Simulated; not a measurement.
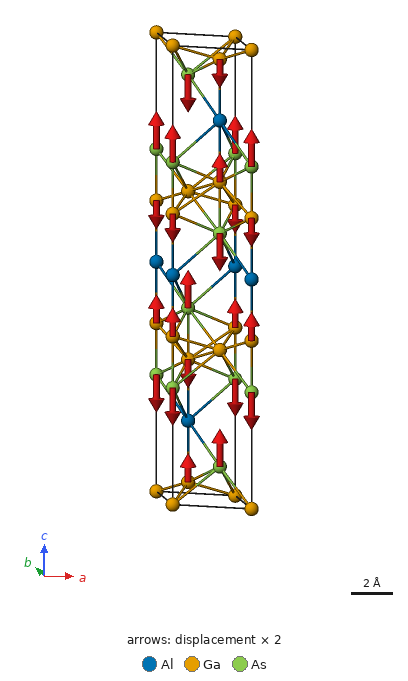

This is a relaxation of crystalline AlGa3As2 (a generated structure, set up in R-3m) (coarse preliminary run). The starting structure is drawn; red arrows show the displacements (the part carried along by the change of the cell is left out), magnified 2 times.

The picture is a ball-and-stick view of the conventional cell (3 times the calculation's cell), seen slightly off an axis. Lengths and directions refer to the drawn axes.

These are results of DFT PBE, scalar-relativistic, plane waves, PAW, not measurements. Settings: plane-wave cutoff 420 eV; k-point mesh 6 × 6 × 6; occupations gaussian; smearing width 0.1 eV; no spin polarisation; cell and atoms relaxed; force threshold 0.04 eV/Å; at most 70 steps.

**Describe the change and its energy.**

The energy falls by 3.473 eV per cell of the calculation in 10 accepted moves (13 points after the start). Largest force component: 1.9 eV/Å at the start, 0.0064 eV/Å at the end. Pressure: 14.56 GPa at the start and 0.04 GPa at the end. The line search rejected the trial step at point 9 of the run, counted from 0. The SCF was repeated twice at an unchanged geometry on a basis and grid sized afresh for the cell, which shifted the energy by 24.3 meV per cell of the calculation at most. The largest moves relative to the cell, 0.96 Å, are those of As atoms. Largest moves by element: As 0.96 Å, Ga 0.74 Å. Al stays in place. Cell: a = b 4.143 → 3.899 Å (−5.9 %), c 23.158 → 27.439 Å (+18.5 %). Volume +4.9 %. Among the contacts that change: As–Ga 2.604 → 4.784 Å, Ga–Ga 2.842 → 3.986 Å, As–Ga 3.016 → 3.863 Å, Al–As 3.133 → 2.669 Å. Near contacts open: As–Ga (2.60 → 4.78 Å). Among the angles between lasting bonds that change: Ga–Ga–Ga 111.1° → 88.7°, Ga–Ga–Ga 68.9° → 91.3°, Ga–Ga–As 71.9° → 89.4°. The space group stays R-3m (No. 166).

Run time: the PBE cell relaxation behind this (6 atoms in its input) took 2.8 min on one thread of AMD EPYC 7R43 (Zen 3), with a peak memory of 0.53 GiB. Command: `dft run input.yaml --threads 1 --pin off --max-ram 2560MiB --backend cpu --events-out ev --progress --plain --runs-dir out`. The host was shared with other jobs. The program was a development build.
